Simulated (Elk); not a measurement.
## Run report: Co, single-point calculation

System: Co (P6₃/mmc, 8 atoms in the cell).
Method: DFT, PBE, all-electron APW+lo, core hole, Dirac cores, scalar-relativistic bands (Elk 11.2.3 (patched build)).

The structure was built on a prototype by a generator; it need not be a known phase. The run did not end well. It belongs to a series of runs on one base structure; here: hole of 0.5 electron in 2p3/2 of atom 1 (Co).

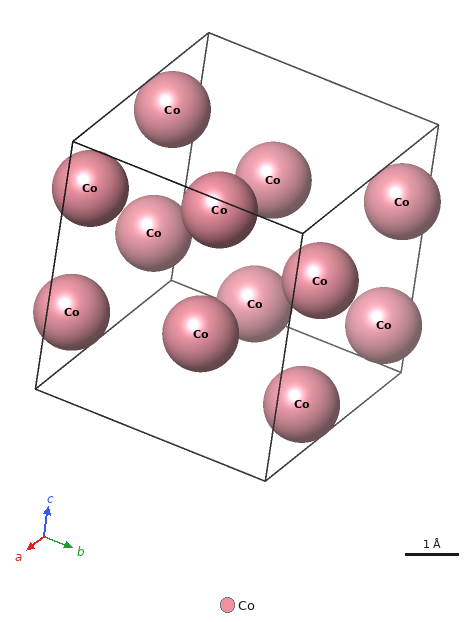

The structure as given in the input (spheres-only view of the reduced cell, seen at an oblique angle).

### Input file (elk.in)
```
tasks
  0

xctype
  20

rgkmax
  7.0

gmaxvr
  12.0

lmaxapw
  8

lmaxo
  6

lmaxi
  3

nrmtscf
  1.5

nempty
  12

epspot
  1e-06

epsengy
  1e-05

maxscl
  120

lradstp
  4

swidth
  0.003

reducebf
  0.5

spinpol
  .true.

sppath
  './'

avec
  -7.06124714591 4.07681294051 7.62614691758
  7.06124714591 -4.07681294051 7.62614691758
  2.35374904865 4.07681294051 -7.62614691758

atoms
  2
  'Co_h1.in'
  1
  0.958333333000 0.291666667000 0.000000000000   0.000 0.000 -0.500
  'Co.in'
  7
  0.458333333000 0.791666667000 0.000000000000   0.000 0.000 -0.500
  0.458333333000 0.291666667000 0.500000000000   0.000 0.000 -0.500
  0.958333333000 0.791666667000 0.500000000000   0.000 0.000 -0.500
  0.541666667000 0.208333333000 0.000000000000   0.000 0.000 -0.500
  0.041666667000 0.708333333000 0.000000000000   0.000 0.000 -0.500
  0.041666667000 0.208333333000 0.500000000000   0.000 0.000 -0.500
  0.541666667000 0.708333333000 0.500000000000   0.000 0.000 -0.500

ngridk
  10 10 10
```

Run as:
```bash
OMP_NUM_THREADS=2 elk
```

### INFO.OUT (set-up, first and last loops)
```
┌─────────────────────────┐
│ Elk code version 11.2.3 │
└─────────────────────────┘

All units are atomic (Hartree, Bohr, etc.)

┌─────────────────────────────────────────────────┐
│ Ground-state run starting from atomic densities │
└─────────────────────────────────────────────────┘

Lattice vectors :
  -7.061247146       4.076812941       7.626146918
   7.061247146      -4.076812941       7.626146918
   2.353749049       4.076812941      -7.626146918

Reciprocal lattice vectors :
 -0.1433540020E-16  0.7706001476      0.4119501876
  0.6673593040      0.3853000738      0.4119501876
  0.6673593040       1.155900221     -0.1785951300E-16

Unit cell volume      :    585.4315141
Brillouin zone volume :   0.4237049210

Muffin-tin inner radius fraction :   0.1000000000E-01

Nuclei treated as point charges

Species : 1 (Co_h1)
 parameters loaded from : Co_h1.in
 name : cobalt
 nuclear charge    :   -27.00000000
 electronic charge :    27.00000000
 atomic mass :    107428.6517
 muffin-tin radius :    2.220000000
 number of radial points in muffin-tin :    749
 inner part over the whole radius :   0.9926001215E-02
 number on inner part of muffin-tin    :    533
 approximate nuclear radius :   0.7243775530E-04
 number of mesh points to nuclear radius :    265
 atomic positions (lattice), magnetic fields (Cartesian) :
  1 :   0.00000000  0.00000000  0.00000000    0.00000000  0.00000000 -0.50000000

Species : 2 (Co)
 parameters loaded from : Co.in
 name : cobalt
 nuclear charge    :   -27.00000000
 electronic charge :    27.00000000
 atomic mass :    107428.6517
 muffin-tin radius :    2.220000000
 number of radial points in muffin-tin :    749
 inner part over the whole radius :   0.9926001215E-02
 number on inner part of muffin-tin    :    533
 approximate nuclear radius :   0.7243775530E-04
 number of mesh points to nuclear radius :    265
 atomic positions (lattice), magnetic fields (Cartesian) :
  1 :   0.50000000  0.50000000  0.00000000    0.00000000  0.00000000 -0.50000000
  2 :   0.50000000  0.00000000  0.50000000    0.00000000  0.00000000 -0.50000000
  3 :   0.00000000  0.50000000  0.50000000    0.00000000  0.00000000 -0.50000000
  4 :   0.58333333  0.91666667  0.00000000    0.00000000  0.00000000 -0.50000000
  5 :   0.08333333  0.41666667  0.00000000    0.00000000  0.00000000 -0.50000000
  6 :   0.08333333  0.91666667  0.50000000    0.00000000  0.00000000 -0.50000000
  7 :   0.58333333  0.41666667  0.50000000    0.00000000  0.00000000 -0.50000000

Total number of atoms per unit cell :    8
Total muffin-tin volume :    366.6380375
 ratio of muffin-tin to unit cell volume :   0.6262697322

Spin treatment :
 spin-polarised
 global magnetic field (Cartesian) :    0.000000000       0.000000000       0.000000000
 collinear magnetisation in z-direction

Number of Bravais lattice symmetries :    8
Number of crystal symmetries         :    4
Crystal has no inversion symmetry
Complex Hermitian eigensolver will be used

k-point grid :     10    10    10
k-point offset :    0.000000000       0.000000000       0.000000000
k-point set is reduced with full crystal symmetry group
Total number of k-points :      305

Muffin-tin radius times maximum |G+k| :    7.000000000
 using average radius
Maximum |G+k| for APW functions       :    3.153153153
Maximum (1/2)|G+k|²                   :    4.971187404
Maximum |G| for potential and density :    12.00000000
Constant for pseudocharge density :    7
 order of it for each species :   14  14
 order of it for pair densities of each species (exact exchange by exxq0 0: 14) :   10  10
Radial integration step length :    4

G-vector grid sizes :     45    45    35
Number of G-vectors :    17083

Maximum angular momentum used for
 APW functions            :    8
 outer part of muffin-tin :    6
 inner part of muffin-tin :    3

Total nuclear charge    :   -216.0000000
Total core charge       :    95.50000000
Total valence charge    :    120.5000000
Total excess charge     :    0.000000000
Total electronic charge :    216.0000000

Effective Wigner radius, rₛ :   0.8649239284

Number of empty states         :     96
Total number of valence states :    314
Total number of core states    :     96

Third-order local-orbitals added for an l without core states : T
Total number of local-orbitals :    176

Exchange-correlation functional :     20     0     0
 Perdew-Burke-Ernzerhof, Phys. Rev. Lett. 77, 3865 (1996)
 gradient requirement :    1
 generalised gradient approximation (GGA)

Smearing type :    3
 Fermi-Dirac
Smearing width :   0.3000000000E-02
Effective electronic temperature (K) :    947.3250744

Mixing type :    3
 Broyden mixing, J. Phys. A: Math. Gen. 17, L317 (1984)

Kohn-Sham potential initialised from atomic data

┌──────────────────────────────┐
│ Self-consistent loop started │
└──────────────────────────────┘

┌─────────────────┐
│ Loop number : 1 │
└─────────────────┘

Energies :
 Fermi                       :     0.24179579715651
 sum of occupied eigenvalues :     -6437.5085932007
 electron kinetic            :      11284.824183477
 core electron kinetic       :      10208.212533903
 Coulomb                     :     -21943.959856011
 Coulomb potential           :     -17105.337850357
 nuclear-nuclear             :     -2013.4574470378
 electron-nuclear            :     -22835.736060489
 Hartree                     :      2905.2336515160
 Madelung                    :     -13391.290930832
 xc potential                :     -616.07064575171
 xc effective B-field        :    -0.66865689516635
 external B-field            :      0.0000000000000
 exchange                    :     -465.43161175907
 correlation                 :     -10.210317763141
 electron entropic           :    -0.55934114457674E-02
 total energy                :     -11134.783195467
 (external B-field energy excluded from total)

Density of states at Fermi energy :    187.3200499
 (states/Hartree/unit cell)

Estimated indirect band gap :   0.3850512467E-04
 from k-point 80 to k-point 60
Estimated direct band gap   :   0.1567868083E-03
 at k-point 112

Charges :
 core                        :    95.50000000
 valence                     :    120.5000000
 interstitial                :    9.753398745
 muffin-tins (core leakage)
  species : 1 (Co_h1)
   atom 1                    :    26.10837008     (  0.1108753212E-02)
  species : 2 (Co)
   atom 1                    :    25.71811154     (  0.1231249188E-02)
   atom 2                    :    25.74598932     (  0.1231250230E-02)
   atom 3                    :    25.74598932     (  0.1231250230E-02)
   atom 4                    :    25.74447879     (  0.1231453925E-02)
   atom 5                    :    25.74447879     (  0.1231453925E-02)
   atom 6                    :    25.71959171     (  0.1231230667E-02)
   atom 7                    :    25.71959171     (  0.1231230667E-02)
 total in muffin-tins        :    206.2466013
 total calculated charge     :    215.9878110
 total charge                :    216.0000000
 error                       :   0.1218904244E-01

Moments :
 interstitial                :  -0.5023743056
 muffin-tins
  species : 1 (Co_h1)
   atom 1                    :    1.398614048
  species : 2 (Co)
   atom 1                    :    2.018988730
   atom 2                    :    1.988915604
   atom 3                    :    1.988915604
   atom 4                    :    1.997533145
   atom 5                    :    1.997533145
   atom 6                    :    2.014253612
   atom 7                    :    2.014253612
 total in muffin-tins        :    15.41900750
 total moment                :    14.91663320

┌─────────────────┐
│ Loop number : 2 │
└─────────────────┘

Energies :
 Fermi                       :     0.24212296450912
 sum of occupied eigenvalues :     -6437.5038330613
 electron kinetic            :      11280.451540154
 core electron kinetic       :      10205.581054595
 Coulomb                     :     -21944.448816084
 Coulomb potential           :     -17105.103165547
 nuclear-nuclear             :     -2013.4574470378
 electron-nuclear            :     -22836.955072336
 Hartree                     :      2905.9637032902
 Madelung                    :     -13391.897233310
 xc potential                :     -612.06867993537
 xc effective B-field        :    -0.66637601229081
 external B-field            :      0.0000000000000
 exchange                    :     -465.47588416084
 correlation                 :     -10.210316815874
 electron entropic           :    -0.56130415943034E-02
 total energy                :     -11139.689089948
 (external B-field energy excluded from total)

Density of states at Fermi energy :    188.1192355
 (states/Hartree/unit cell)

Estimated indirect band gap :   0.2823323943E-04
 from k-point 60 to k-point 165
Estimated direct band gap   :   0.7605074257E-04
 at k-point 3

Charges :
 core                        :    95.50000000
 valence                     :    120.5000000
 interstitial                :    9.734375957
 muffin-tins (core leakage)
  species : 1 (Co_h1)
   atom 1                    :    26.06798106     (  0.1109242066E-02)
  species : 2 (Co)
   atom 1                    :    25.72943933     (  0.1229453151E-02)
   atom 2                    :    25.75136639     (  0.1229623526E-02)
   atom 3                    :    25.75136639     (  0.1229623526E-02)
   atom 4                    :    25.75215235     (  0.1229790351E-02)
   atom 5                    :    25.75215235     (  0.1229790351E-02)
   atom 6                    :    25.73058308     (  0.1229438297E-02)
   atom 7                    :    25.73058308     (  0.1229438297E-02)
 total in muffin-tins        :    206.2656240
 total calculated charge     :    215.9878197
 total charge                :    216.0000000
 error                       :   0.1218028188E-01

Moments :
 interstitial                :  -0.5046468547
 muffin-tins
  species : 1 (Co_h1)
   atom 1                    :    1.427401054
  species : 2 (Co)
   atom 1                    :    2.009704928
   atom 2                    :    1.984396180
   atom 3                    :    1.984396180
   atom 4                    :    1.990804737
   atom 5                    :    1.990804737
   atom 6                    :    2.005354958
   atom 7                    :    2.005354958
 total in muffin-tins        :    15.39821773
 total moment                :    14.89357088

RMS change in Kohn-Sham potential (target) :    4.022972328     (  0.1000000000E-05)
Absolute change in total energy (target)   :    4.905894481     (  0.1000000000E-04)

[... loops left out ...]

┌─────────────────┐
│ Loop number : 3 │
└─────────────────┘

Energies :
 Fermi                       :     0.27116590896012
 sum of occupied eigenvalues :     -6432.7276736212
 electron kinetic            :      11273.405696991
 core electron kinetic       :      10203.230342036
 Coulomb                     :     -21940.150355935
 Coulomb potential           :     -17101.940611662
 nuclear-nuclear             :     -2013.4574470378
 electron-nuclear            :     -22831.280335168
 Hartree                     :      2904.5874262708
 Madelung                    :     -13389.180050104
 xc potential                :     -603.78309488231
 xc effective B-field        :    -0.65040454487862
 external B-field            :      0.0000000000000
 exchange                    :     -465.32466643147
 correlation                 :     -10.217539566060
 electron entropic           :    -0.58395410306223E-02
 total energy                :     -11142.292704483
 (external B-field energy excluded from total)

Density of states at Fermi energy :    193.8911423
 (states/Hartree/unit cell)

Estimated indirect band gap :   0.3613642907E-04
 from k-point 92 to k-point 160
Estimated direct band gap   :   0.7663863363E-03
 at k-point 51

Charges :
 core                        :    95.50000000
 valence                     :    120.5000000
 interstitial                :    9.926332749
 muffin-tins (core leakage)
  species : 1 (Co_h1)
   atom 1                    :    28.01260182     (  0.9479331798E-03)
  species : 2 (Co)
   atom 1                    :    25.13028776     (  0.1277180850E-02)
   atom 2                    :    25.86083193     (  0.1249317471E-02)
   atom 3                    :    25.86083193     (  0.1249317471E-02)
   atom 4                    :    25.43655982     (  0.1261052847E-02)
   atom 5                    :    25.43655982     (  0.1261052847E-02)
   atom 6                    :    25.16799708     (  0.1275849604E-02)
   atom 7                    :    25.16799708     (  0.1275849604E-02)
 total in muffin-tins        :    206.0736673
 total calculated charge     :    215.9878168
 total charge                :    216.0000000
 error                       :   0.1218322519E-01

Moments :
 interstitial                :  -0.3682732893
 muffin-tins
  species : 1 (Co_h1)
   atom 1                    :   0.1673805539
  species : 2 (Co)
   atom 1                    :    2.253046290
   atom 2                    :    1.788250786
   atom 3                    :    1.788250786
   atom 4                    :    2.058747730
   atom 5                    :    2.058747730
   atom 6                    :    2.206202307
   atom 7                    :    2.206202307
 total in muffin-tins        :    14.52682849
 total moment                :    14.15855520

RMS change in Kohn-Sham potential (target) :    3.486677964     (  0.1000000000E-05)
Absolute change in total energy (target)   :    3.830088154     (  0.1000000000E-04)

┌─────────────────┐
│ Loop number : 4 │
└─────────────────┘
```

### File EVALCORE.OUT
```
Species :    1 (Co_h1), atom :    1
 n =  1, l =  0, k =  1 :   -280.0558357
 n =  2, l =  0, k =  1 :   -33.40338051
 n =  2, l =  1, k =  1 :   -29.14649951
 n =  2, l =  1, k =  2 :   -28.59134152
 n =  3, l =  0, k =  1 :   -3.483032817

Species :    2 (Co), atom :    1
 n =  1, l =  0, k =  1 :   -278.3881793
 n =  2, l =  0, k =  1 :   -32.42543221
 n =  2, l =  1, k =  1 :   -28.04796759
 n =  2, l =  1, k =  2 :   -27.50322249
 n =  3, l =  0, k =  1 :   -3.196382928

Species :    2 (Co), atom :    2
 n =  1, l =  0, k =  1 :   -278.4269089
 n =  2, l =  0, k =  1 :   -32.46262145
 n =  2, l =  1, k =  1 :   -28.08553381
 n =  2, l =  1, k =  2 :   -27.54075027
 n =  3, l =  0, k =  1 :   -3.222405171

Species :    2 (Co), atom :    3
 n =  1, l =  0, k =  1 :   -278.4269089
 n =  2, l =  0, k =  1 :   -32.46262145
 n =  2, l =  1, k =  1 :   -28.08553381
 n =  2, l =  1, k =  2 :   -27.54075027
 n =  3, l =  0, k =  1 :   -3.222405171

Species :    2 (Co), atom :    4
 n =  1, l =  0, k =  1 :   -278.4059893
 n =  2, l =  0, k =  1 :   -32.44228579
 n =  2, l =  1, k =  1 :   -28.06504925
 n =  2, l =  1, k =  2 :   -27.52028095
 n =  3, l =  0, k =  1 :   -3.206658072

Species :    2 (Co), atom :    5
 n =  1, l =  0, k =  1 :   -278.4059893
 n =  2, l =  0, k =  1 :   -32.44228579
 n =  2, l =  1, k =  1 :   -28.06504925
 n =  2, l =  1, k =  2 :   -27.52028095
 n =  3, l =  0, k =  1 :   -3.206658072

Species :    2 (Co), atom :    6
 n =  1, l =  0, k =  1 :   -278.3890887
 n =  2, l =  0, k =  1 :   -32.42627520
 n =  2, l =  1, k =  1 :   -28.04882659
 n =  2, l =  1, k =  2 :   -27.50407987
 n =  3, l =  0, k =  1 :   -3.196745852

Species :    2 (Co), atom :    7
 n =  1, l =  0, k =  1 :   -278.3890887
 n =  2, l =  0, k =  1 :   -32.42627520
 n =  2, l =  1, k =  1 :   -28.04882659
 n =  2, l =  1, k =  2 :   -27.50407987
 n =  3, l =  0, k =  1 :   -3.196745852
```

### What the run reported

```tsv
quantity	value
outcome	stopped at the time limit
space group (tolerance 0.01 Å)	P6₃/mmc (194)
hardware	2 threads of Intel Xeon (Granite Rapids), 64 GiB of memory available, shared host
wall time	15 min (CPU time 27 min)
peak memory	1 GiB
```

### What went wrong

The run was cut off by its time limit, so the output is incomplete.
